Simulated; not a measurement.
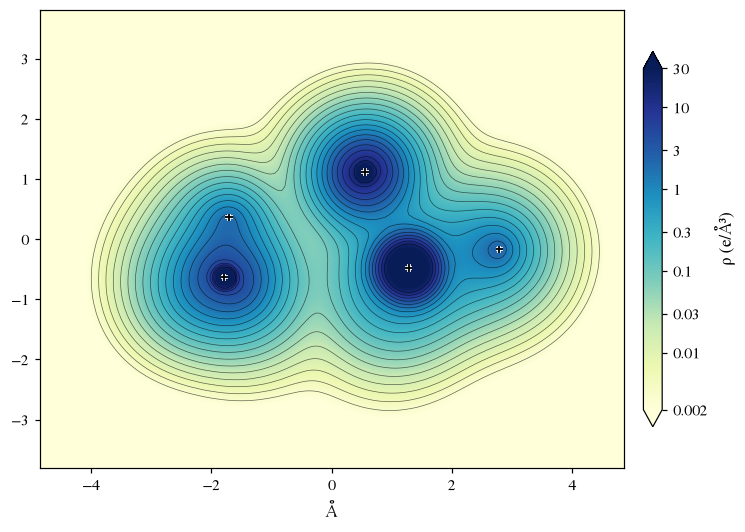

The electron density on a plane through atoms (crosses mark nuclei in the plane).

Method: RKS PBE0-D4/def2-TZVPP.

Candidates:
A. FGeH3···H2···NH3
B. CH8GeO
C. C3H10Si

### Which system is this?

Candidate A: FGeH3···H2···NH3 on the plane of atoms H3, Ge1 and F9, which holds Ge, H, N and F. Ge1···N7 (3.06 Å): the density falls to about 0.08 e/Å³ on the way. Ge–F (1.75 Å): ρ is about 0.94 e/Å³ halfway.

Timing: 3 timed runs behind this (PBE0-D4/def2-TZVPP; inputs of 11 to 14 atoms) needed 1.7 to 2.5 s of wall time each, on 4 threads of Arm Neoverse V2. The hosts were shared, so the times are rough. The program was a development build.
